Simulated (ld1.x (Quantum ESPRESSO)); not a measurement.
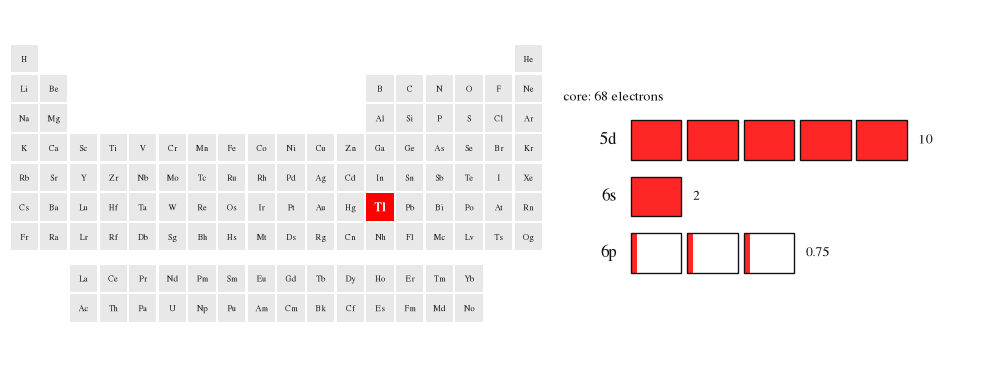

Left, the place of thallium in the periodic table; right, the valence shells of the reference configuration: a box for each of the 2l + 1 orbitals, shaded by the share of the shell that is filled, with the electron count at the right.

## Pseudopotential generation for Tl (part 1 of 2)

System: thallium (Tl, Z = 81), core [Xe] 4f14, reference valence 5d10 6s2 6p0.75 (an ion of charge +0.25), valence charge 13.
Method: PAW potential, PBE, scalar-relativistic, made with ld1.x (Quantum ESPRESSO) 7.5.

Key numbers:

- outcome: generated, with a spurious state above the valence levels
- cutoffs needed: 60 Ry and 110 Ry (the cutoffs, on a coarse ladder, from which the occupation-weighted sum of valence levels, in a spherical-Bessel basis at the reference potential, stays within 10 and 1 mRy of its value at 400 Ry); ghost states and empty shells don't enter this sum
- ghost test: no ghost state below the valence levels in the s, p, d, f channels (spherical-Bessel basis up to 400 Ry, 20 bohr box)
- largest excitation error: -41 meV (all-electron minus pseudo) for 5d9 6s2 6p2, out of 7 test configurations
- lowest eigenvalue of the overlap operator S in a Bessel basis (separate test): 0.011 (d channel)
- density cutoff estimated by the generator: 421 Ry
- clearest signs, in the scattering phases, of states that the all-electron atom lacks: s near 1.2 Ry
- range over which the phases arctan(r u′/u) at the test radius agree within 0.05 rad (a looser test near the poles than one of phase shifts): s: up to about 1.1 Ry; p: up to about 4.5 Ry; d: over the whole range computed
- hardware: 1 CPU thread, shared host
- wall time: 5.9 s

Remarks:

The Bessel test looks below the valence levels only. The scattering phases show an s state near 1.2 Ry, 2.0 Ry above the channel's reference energy, that the all-electron atom lacks, which is too close to the valence region for the potential to be used. The overlap operator is close to singular, which makes the set fragile in plane-wave runs.

Input file:
```
 &input
   title='Tl', zed=81., rel=1, dft='PBE', iswitch=3,
   config='[Xe] 4f14 5d10 6s2 6p0.75',
   nld=3, rlderiv=2.90, eminld=-3.0, emaxld=5.0, deld=0.02
 /
 &inputp
   pseudotype=3, lpaw=.true., tm=.true., lloc=-2, rcloc=1.55,
   nlcc=.true., rcore=0.98,
   which_augfun='PSQ', rmatch_augfun_nc=.true.,
   file_pseudopw='Tl.UPF', file_wfcaegen='ae.wfc', file_wfcncgen='nc.wfc', file_beta='beta', file_chi='chi', file_wfcusgen='us.wfc'
 /
6
6S  1  0   2.00   0.00  1.95  2.20  0.0
6S  1  0   0.00  -0.25  1.95  2.20  0.0
6P  2  1   0.75   0.00  2.40  2.65  0.0
6P  2  1   0.00   3.65  2.40  2.65  0.0
5D  3  2  10.00   0.00  0.95  1.35  0.0
5D  3  2   0.00  -0.25  0.95  1.35  0.0
 &test
   configts(1)='5d10 6s2 6p0.75'
 /
```

Input of the test run:
```
 &input
   title='Tl', zed=81., rel=1, dft='PBE', iswitch=2,
   config='[Xe] 4f14 5d10 6s2 6p0.75'
 /
 &test
   file_pseudo='Tl.UPF', nconf=8,
   configts(1)='5d10 6s2 6p0.75',
   configts(2)='5d10 6s2 6p1',
   configts(3)='5d10 6s2 6p0',
   configts(4)='5d10 6s1 6p0',
   configts(5)='5d10 6s1 6p1',
   configts(6)='5d9 6s2 6p2',
   configts(7)='5d10 6s2 6p1.3',
   configts(8)='5d10 6s1 6p2'
 /
```

Command:
```bash
ld1.x < Tl.in > Tl.out
```

Output:
```
     Program LD1 v.7.5
     --------------------------- All-electron run ----------------------------

     Tl
     scalar relativistic calculation

     atomic number is 81.00
     dft =PBE   lsd =0 sic =0 latt =0  beta=0.20 tr2=1.0E-14
     Exchange-correlation= PBE
                           (   1   4   3   4   0   0   0)
     mesh =1281 r(mesh) = 100.03807 a.u. xmin = -7.00 dx = 0.01250
     1 Ry =  13.60569312 eV, c = 137.03599908

     n l     nl                  e(Ry)          e(Ha)          e(eV)
     1 0     1S 1( 2.00)     -6294.4530     -3147.2265    -85640.3964
     2 0     2S 1( 2.00)     -1120.7968      -560.3984    -15249.2167
     2 1     2P 1( 6.00)      -963.7958      -481.8979    -13113.1095
     3 0     3S 1( 2.00)      -267.6168      -133.8084     -3641.1119
     3 1     3P 1( 6.00)      -222.4409      -111.2205     -3026.4630
     4 0     4S 1( 2.00)       -59.8245       -29.9123      -813.9541
     4 1     4P 1( 6.00)       -45.0201       -22.5101      -612.5300
     3 2     3D 1(10.00)      -175.6972       -87.8486     -2390.4818
     5 0     5S 1( 2.00)        -9.7486        -4.8743      -132.6361
     5 1     5P 1( 6.00)        -5.7134        -2.8567       -77.7348
     4 2     4D 1(10.00)       -27.6838       -13.8419      -376.6573
     4 3     4F 1(14.00)        -8.5009        -4.2504      -115.6602
     5 2     5D 1(10.00)        -1.2585        -0.6292       -17.1223
     6 0     6S 1( 2.00)        -0.8151        -0.4076       -11.0900
     6 1     6P 1( 0.75)        -0.2713        -0.1357        -3.6914

     final scf error:  2.3E-15 reached in  26 iterations

     Etot =  -40491.845035 Ry,  -20245.922517 Ha, -550919.617527 eV

     Ekin =   45624.253698 Ry,   22812.126849 Ha,  620749.594780 eV
     Encl = -100991.141442 Ry,  -50495.570721 Ha,-1374054.478605 eV
     Eh   =   15631.599087 Ry,    7815.799543 Ha,  212678.740196 eV
     Exc  =    -756.556377 Ry,    -378.278189 Ha,  -10293.473897 eV

     normalization and overlap integrals

     s(1S/1S) =  1.000000  <r> =   0.0163  <r2> =    0.0004  r(max) =   0.0100
     s(2S/2S) =  1.000000  <r> =   0.0687  <r2> =    0.0056  r(max) =   0.0582
     s(2P/2P) =  1.000000  <r> =   0.0623  <r2> =    0.0048  r(max) =   0.0482
     s(3S/3S) =  1.000000  <r> =   0.1775  <r2> =    0.0361  r(max) =   0.1642
     s(3P/3P) =  1.000000  <r> =   0.1793  <r2> =    0.0373  r(max) =   0.1642
     s(4S/4S) =  1.000000  <r> =   0.3916  <r2> =    0.1730  r(max) =   0.3699
     s(4P/4P) =  1.000000  <r> =   0.4176  <r2> =    0.1981  r(max) =   0.3889
     s(3D/3D) =  1.000000  <r> =   0.1624  <r2> =    0.0309  r(max) =   0.1327
     s(5S/5S) =  1.000000  <r> =   0.8770  <r2> =    0.8622  r(max) =   0.8030
     s(5P/5P) =  1.000000  <r> =   1.0076  <r2> =    1.1467  r(max) =   0.9099
     s(4D/4D) =  1.000000  <r> =   0.4398  <r2> =    0.2233  r(max) =   0.3938
     s(4F/4F) =  1.000000  <r> =   0.4677  <r2> =    0.2629  r(max) =   0.3563
     s(5D/5D) =  1.000000  <r> =   1.3889  <r2> =    2.2698  r(max) =   1.1113
     s(6S/6S) =  1.000000  <r> =   2.4574  <r2> =    6.8863  r(max) =   2.0762
     s(6P/6P) =  1.000000  <r> =   3.6648  <r2> =   15.7468  r(max) =   2.8736

     ------------------------ End of All-electron run ------------------------

     --------------------- Generating PAW atomic setup --------------------

      Generating local potential from pseudized AE potential:
      Matching radius rcloc =   1.5500
      Enforcing V''(0)=0 (lloc=-2)

      Local pseudo, rcloc= 1.538 Estimated cut-off energy=    13.74 Ry

      Computing core charge for nlcc:

       r > 0.98 : true rho core
       r < 0.98 : rho core = a sin(br)/r    a=  22.72  b=   2.55

      Integrated core pseudo-charge :  13.18
      Wfc-us  6S rcutus= 2.183  Estimated cut-off energy=     9.53 Ry
      Wfc-us  6S rcutus= 2.183  Estimated cut-off energy=    10.42 Ry
      Wfc-us  6P rcutus= 2.666  Estimated cut-off energy=    10.39 Ry
      Wfc-us  6P rcutus= 2.666  Estimated cut-off energy=    20.70 Ry
      Wfc-us  5D rcutus= 1.357  Estimated cut-off energy=    61.91 Ry
      Wfc-us  5D rcutus= 1.357  Estimated cut-off energy=    64.53 Ry

     Required augmentation: PSQ   radius:    2.650000

     Q pseudized with Bessel functions
     Expected ecutrho=     420.9367 due to l1=  2   l2=  2

     Estimated PAW energy = -836.560853 Ryd

     The PAW screened D coefficients
     1.88742     1.56411     0.00000     0.00000     0.00000     0.00000
     1.56411     1.29728     0.00000     0.00000     0.00000     0.00000
     0.00000     0.00000     0.43332     0.64087     0.00000     0.00000
     0.00000     0.00000     0.64087     1.22169     0.00000     0.00000
     0.00000     0.00000     0.00000     0.00000    -1.64091    -1.16430
     0.00000     0.00000     0.00000     0.00000    -1.16430    -0.82512

     The PAW descreened D coefficients (US)
     1.01606     0.79585     0.00000     0.00000     0.00000     0.00000
     0.79585     0.62381     0.00000     0.00000     0.00000     0.00000
     0.00000     0.00000     0.35665     0.03520     0.00000     0.00000
     0.00000     0.00000     0.03520     0.47805     0.00000     0.00000
     0.00000     0.00000     0.00000     0.00000    -1.84727    -1.29624
     0.00000     0.00000     0.00000     0.00000    -1.29624    -0.90850

     ------------------- End of pseudopotential generation -------------------

     --------------------------- All-electron run ----------------------------

     Tl
     scalar relativistic calculation

     atomic number is 81.00
     dft = SLA  PW   PBX  PBC   lsd =0 sic =0 latt =0  beta=0.20 tr2=1.0E-14
     Exchange-correlation=  SLA  PW   PBX  PBC
                           (   1   4   3   4   0   0   0)
     mesh =1281 r(mesh) = 100.03807 a.u. xmin = -7.00 dx = 0.01250
     1 Ry =  13.60569312 eV, c = 137.03599908

     n l     nl                  e(Ry)          e(Ha)          e(eV)
     1 0     1S 1( 2.00)     -6294.4530     -3147.2265    -85640.3964
     2 0     2S 1( 2.00)     -1120.7968      -560.3984    -15249.2167
     2 1     2P 1( 6.00)      -963.7958      -481.8979    -13113.1095
     3 0     3S 1( 2.00)      -267.6168      -133.8084     -3641.1119
     3 1     3P 1( 6.00)      -222.4409      -111.2205     -3026.4630
     4 0     4S 1( 2.00)       -59.8245       -29.9123      -813.9541
     4 1     4P 1( 6.00)       -45.0201       -22.5101      -612.5300
     3 2     3D 1(10.00)      -175.6972       -87.8486     -2390.4818
     5 0     5S 1( 2.00)        -9.7486        -4.8743      -132.6361
     5 1     5P 1( 6.00)        -5.7134        -2.8567       -77.7348
     4 2     4D 1(10.00)       -27.6838       -13.8419      -376.6573
     4 3     4F 1(14.00)        -8.5009        -4.2504      -115.6602
     5 2     5D 1(10.00)        -1.2585        -0.6292       -17.1223
     6 0     6S 1( 2.00)        -0.8151        -0.4076       -11.0900
     6 1     6P 1( 0.75)        -0.2713        -0.1357        -3.6914

     final scf error:  2.3E-15 reached in  26 iterations

     Etot =  -40491.845035 Ry,  -20245.922517 Ha, -550919.617527 eV

     Ekin =   45624.253698 Ry,   22812.126849 Ha,  620749.594780 eV
     Encl = -100991.141442 Ry,  -50495.570721 Ha,-1374054.478605 eV
     Eh   =   15631.599087 Ry,    7815.799543 Ha,  212678.740196 eV
     Exc  =    -756.556377 Ry,    -378.278189 Ha,  -10293.473897 eV

     normalization and overlap integrals

     s(1S/1S) =  1.000000  <r> =   0.0163  <r2> =    0.0004  r(max) =   0.0100
     s(2S/2S) =  1.000000  <r> =   0.0687  <r2> =    0.0056  r(max) =   0.0582
     s(2P/2P) =  1.000000  <r> =   0.0623  <r2> =    0.0048  r(max) =   0.0482
     s(3S/3S) =  1.000000  <r> =   0.1775  <r2> =    0.0361  r(max) =   0.1642
     s(3P/3P) =  1.000000  <r> =   0.1793  <r2> =    0.0373  r(max) =   0.1642
     s(4S/4S) =  1.000000  <r> =   0.3916  <r2> =    0.1730  r(max) =   0.3699
     s(4P/4P) =  1.000000  <r> =   0.4176  <r2> =    0.1981  r(max) =   0.3889
     s(3D/3D) =  1.000000  <r> =   0.1624  <r2> =    0.0309  r(max) =   0.1327
     s(5S/5S) =  1.000000  <r> =   0.8770  <r2> =    0.8622  r(max) =   0.8030
     s(5P/5P) =  1.000000  <r> =   1.0076  <r2> =    1.1467  r(max) =   0.9099
     s(4D/4D) =  1.000000  <r> =   0.4398  <r2> =    0.2233  r(max) =   0.3938
     s(4F/4F) =  1.000000  <r> =   0.4677  <r2> =    0.2629  r(max) =   0.3563
     s(5D/5D) =  1.000000  <r> =   1.3889  <r2> =    2.2698  r(max) =   1.1113
     s(6S/6S) =  1.000000  <r> =   2.4574  <r2> =    6.8863  r(max) =   2.0762
     s(6P/6P) =  1.000000  <r> =   3.6648  <r2> =   15.7468  r(max) =   2.8736

     ------------------------ End of All-electron run ------------------------

     Computing logarithmic derivative in   2.89163
     Computing logarithmic derivative in   2.89163
     Computing the partial wave expansion
     R is outside the sphere for l=    0 j= 0.00
     R is outside the sphere for l=    0 j= 0.00
     R is outside the sphere for l=    1 j= 0.00
     R is outside the sphere for l=    1 j= 0.00
     R is outside the sphere for l=    2 j= 0.00
     R is outside the sphere for l=    2 j= 0.00

     ---------------------- Testing the pseudopotential ----------------------

     Tl
     scalar relativistic calculation

     atomic number is 81.00   valence charge is 13.00
     dft = SLA  PW   PBX  PBC   lsd =0 sic =0 latt =0  beta=0.20 tr2=1.0E-14
     mesh =1281 r(mesh) = 100.03807 xmin = -7.00 dx = 0.01250

     n l     nl             e AE (Ry)        e PS (Ry)    De AE-PS (Ry)
     3 2     5D   1(10.00)       -1.25847       -1.25848        0.00002
     1 0     6S   1( 2.00)       -0.81510       -0.81511        0.00000
     2 1     6P   1( 0.75)       -0.27131       -0.27131        0.00000

     eps = 3.3E-15  iter =  4

     Etot =  -40491.845035 Ry,  -20245.922517 Ha, -550919.617527 eV
     Etotps =  -836.560951 Ry,    -418.280475 Ha,  -11381.991576 eV

     Ekin =     225.003396 Ry,     112.501698 Ha,    3061.327157 eV
     Encl =    -395.129479 Ry,    -197.564739 Ha,   -5376.010431 eV
     Ehrt =      90.121477 Ry,      45.060738 Ha,    1226.165157 eV
     Ecxc =    -756.556345 Ry,    -378.278172 Ha,  -10293.473459 eV
     (Ecc =     -25.107177 Ry,     -12.553588 Ha,    -341.600540 eV)

     ---------------------- End of pseudopotential test ----------------------
```

Output of the test run (extracts):
```
     ---------------------- Testing the pseudopotential ----------------------

     Tl
     scalar relativistic calculation

     atomic number is 81.00   valence charge is 13.00
     dft =SLA  PW   PBX  PBC   lsd =0 sic =0 latt =0  beta=0.20 tr2=1.0E-14
     mesh =1281 r(mesh) = 100.03807 xmin = -7.00 dx = 0.01250

     n l     nl             e AE (Ry)        e PS (Ry)    De AE-PS (Ry)
     3 2     5D   1(10.00)       -1.25847       -1.25848        0.00002
     1 0     6S   1( 2.00)       -0.81510       -0.81511        0.00000
     2 1     6P   1( 0.75)       -0.27131       -0.27131        0.00000

     eps = 2.9E-15  iter =  4

     Etot =  -40491.845035 Ry,  -20245.922517 Ha, -550919.617526 eV
     Etotps =  -836.560951 Ry,    -418.280475 Ha,  -11381.991576 eV

     Ekin =     225.003396 Ry,     112.501698 Ha,    3061.327158 eV
     Encl =    -395.129479 Ry,    -197.564739 Ha,   -5376.010432 eV
     Ehrt =      90.121477 Ry,      45.060738 Ha,    1226.165157 eV
     Ecxc =    -756.556345 Ry,    -378.278172 Ha,  -10293.473459 eV
     (Ecc =     -25.107177 Ry,     -12.553588 Ha,    -341.600540 eV)

     ---------------------- End of pseudopotential test ----------------------

     ---------------------- Testing the pseudopotential ----------------------

     Tl
     scalar relativistic calculation

     atomic number is 81.00   valence charge is 13.00
     dft =SLA  PW   PBX  PBC   lsd =0 sic =0 latt =0  beta=0.20 tr2=1.0E-14
     mesh =1281 r(mesh) = 100.03807 xmin = -7.00 dx = 0.01250

     n l     nl             e AE (Ry)        e PS (Ry)    De AE-PS (Ry)
     3 2     5D   1(10.00)       -1.13818       -1.13826        0.00008
     1 0     6S   1( 2.00)       -0.70160       -0.70161        0.00001
     2 1     6P   1( 1.00)       -0.17421       -0.17422        0.00001

     eps = 7.7E-15  iter =  8

     Etot =  -40491.900530 Ry,  -20245.950265 Ha, -550920.372580 eV
     Etotps =  -836.616460 Ry,    -418.308230 Ha,  -11382.746822 eV
     dEtot_ae =      -0.055495 Ry
     dEtot_ps =      -0.055510 Ry,   Delta E=       0.000014 Ry

     Ekin =     225.018763 Ry,     112.509382 Ha,    3061.536237 eV
     Encl =    -396.665343 Ry,    -198.332672 Ha,   -5396.906935 eV
     Ehrt =      91.658614 Ry,      45.829307 Ha,    1247.078977 eV
     Ecxc =    -756.628494 Ry,    -378.314247 Ha,  -10294.455100 eV
     (Ecc =     -25.107177 Ry,     -12.553588 Ha,    -341.600540 eV)

     ---------------------- End of pseudopotential test ----------------------

     ---------------------- Testing the pseudopotential ----------------------

     Tl
     scalar relativistic calculation

     atomic number is 81.00   valence charge is 13.00
     dft =SLA  PW   PBX  PBC   lsd =0 sic =0 latt =0  beta=0.20 tr2=1.0E-14
     mesh =1281 r(mesh) = 100.03807 xmin = -7.00 dx = 0.01250

     n l     nl             e AE (Ry)        e PS (Ry)    De AE-PS (Ry)
     3 2     5D   1(10.00)       -1.67244       -1.67229       -0.00015
     1 0     6S   1( 2.00)       -1.19866       -1.19867        0.00001
     2 1     6P   1( 0.00)       -0.60196       -0.60195       -0.00001

     eps = 2.3E-16  iter =  9

     Etot =  -40491.520765 Ry,  -20245.760383 Ha, -550915.205617 eV
     Etotps =  -836.236561 Ry,    -418.118280 Ha,  -11377.578026 eV
     dEtot_ae =       0.324269 Ry
     dEtot_ps =       0.324390 Ry,   Delta E=      -0.000121 Ry

     Ekin =     224.797658 Ry,     112.398829 Ha,    3058.527945 eV
     Encl =    -389.746985 Ry,    -194.873492 Ha,   -5302.777873 eV
     Ehrt =      85.014405 Ry,      42.507203 Ha,    1156.679912 eV
     Ecxc =    -756.301639 Ry,    -378.150820 Ha,  -10290.008009 eV
     (Ecc =     -25.107177 Ry,     -12.553588 Ha,    -341.600540 eV)

     ---------------------- End of pseudopotential test ----------------------

     ---------------------- Testing the pseudopotential ----------------------

     Tl
     scalar relativistic calculation

     atomic number is 81.00   valence charge is 13.00
     dft =SLA  PW   PBX  PBC   lsd =0 sic =0 latt =0  beta=0.20 tr2=1.0E-14
     mesh =1281 r(mesh) = 100.03807 xmin = -7.00 dx = 0.01250

     n l     nl             e AE (Ry)        e PS (Ry)    De AE-PS (Ry)
     3 2     5D   1(10.00)       -2.43702       -2.43769        0.00066
     1 0     6S   1( 1.00)       -1.86485       -1.86515        0.00030
     2 1     6P   1( 0.00)       -1.17805       -1.17832        0.00027

     eps = 2.1E-15  iter =  9

     Etot =  -40489.993497 Ry,  -20244.996748 Ha, -550894.426072 eV
     Etotps =  -834.708641 Ry,    -417.354321 Ha,  -11356.789620 eV
     dEtot_ae =       1.851538 Ry
     dEtot_ps =       1.852310 Ry,   Delta E=      -0.000772 Ry

     Ekin =     222.948160 Ry,     111.474080 Ha,    3033.364243 eV
     Encl =    -378.129299 Ry,    -189.064650 Ha,   -5144.711203 eV
     Ehrt =      76.177170 Ry,      38.088585 Ha,    1036.443193 eV
     Ecxc =    -755.704672 Ry,    -377.852336 Ha,  -10281.885852 eV
     (Ecc =     -25.107177 Ry,     -12.553588 Ha,    -341.600540 eV)

     ---------------------- End of pseudopotential test ----------------------

     ---------------------- Testing the pseudopotential ----------------------

     Tl
     scalar relativistic calculation

     atomic number is 81.00   valence charge is 13.00
     dft =SLA  PW   PBX  PBC   lsd =0 sic =0 latt =0  beta=0.20 tr2=1.0E-14
     mesh =1281 r(mesh) = 100.03807 xmin = -7.00 dx = 0.01250

     n l     nl             e AE (Ry)        e PS (Ry)    De AE-PS (Ry)
     3 2     5D   1(10.00)       -1.80546       -1.80579        0.00033
     1 0     6S   1( 1.00)       -1.29043       -1.29048        0.00005
     2 1     6P   1( 1.00)       -0.66987       -0.66987       -0.00000

     eps = 4.6E-15  iter = 14

     Etot =  -40490.912387 Ry,  -20245.456194 Ha, -550906.928209 eV
     Etotps =  -835.628000 Ry,    -417.814000 Ha,  -11369.298128 eV
     dEtot_ae =       0.932648 Ry
     dEtot_ps =       0.932951 Ry,   Delta E=      -0.000304 Ry

     Ekin =     223.888420 Ry,     111.944210 Ha,    3046.157135 eV
     Encl =    -386.848659 Ry,    -193.424330 Ha,   -5263.344140 eV
     Ehrt =      83.444181 Ry,      41.722091 Ha,    1135.315925 eV
     Ecxc =    -756.111942 Ry,    -378.055971 Ha,  -10287.427048 eV
     (Ecc =     -25.107177 Ry,     -12.553588 Ha,    -341.600540 eV)

     ---------------------- End of pseudopotential test ----------------------

     ---------------------- Testing the pseudopotential ----------------------

     Tl
     scalar relativistic calculation

     atomic number is 81.00   valence charge is 13.00
     dft =SLA  PW   PBX  PBC   lsd =0 sic =0 latt =0  beta=0.20 tr2=1.0E-14
     mesh =1281 r(mesh) = 100.03807 xmin = -7.00 dx = 0.01250

     n l     nl             e AE (Ry)        e PS (Ry)    De AE-PS (Ry)
     3 2     5D   1( 9.00)       -1.45471       -1.46022        0.00550  !
     1 0     6S   1( 2.00)       -0.85872       -0.85914        0.00042
     2 1     6P   1( 2.00)       -0.25632       -0.25621       -0.00011

     eps = 3.9E-15  iter = 14

     Etot =  -40490.818955 Ry,  -20245.409477 Ha, -550905.656997 eV
     Etotps =  -835.531885 Ry,    -417.765943 Ha,  -11367.990422 eV
     dEtot_ae =       1.026080 Ry
     dEtot_ps =       1.029066 Ry,   Delta E=      -0.002986 Ry

     Ekin =     221.553774 Ry,     110.776887 Ha,    3014.392658 eV
     Encl =    -389.214018 Ry,    -194.607009 Ha,   -5295.526483 eV
     Ehrt =      88.064403 Ry,      44.032201 Ha,    1198.177242 eV
     Ecxc =    -755.936044 Ry,    -377.968022 Ha,  -10285.033839 eV
     (Ecc =     -25.107177 Ry,     -12.553588 Ha,    -341.600540 eV)

     ---------------------- End of pseudopotential test ----------------------
```

(Continued in part 2.)
